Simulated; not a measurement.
# How bonds meet in amorphous carbon

Amorphous carbon at 2.59 g/cm³. 96 atoms were melted at 6000 K with the LCBOP potential of Los and Fasolino (2003) and cooled to 300 K at 200 K/ps. After that cell and atoms were relaxed with PBE.

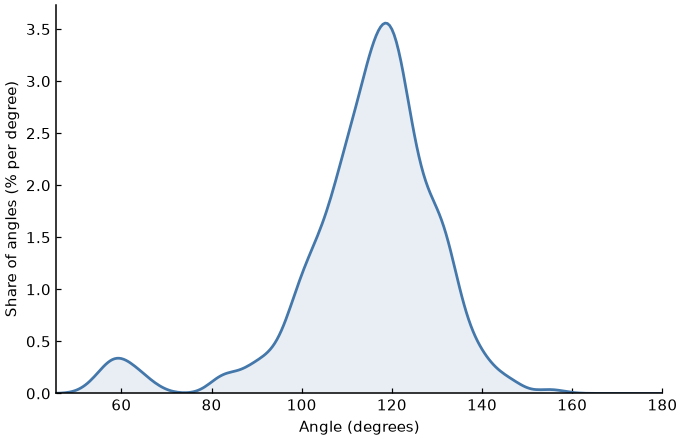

The C–C–C angles average 114.5° with a standard deviation of 16.2°; 71 % of the atoms have three neighbours and 29 % four. The curve is smoothed by 3°.

Values given without a source come from calculations.

The run (cell relaxation, PBE, C, 96 atoms, k-mesh 2×2×2, cutoff 420 eV) took 14 min on 4 threads of AMD EPYC 9R45 (Zen 5), shared host.
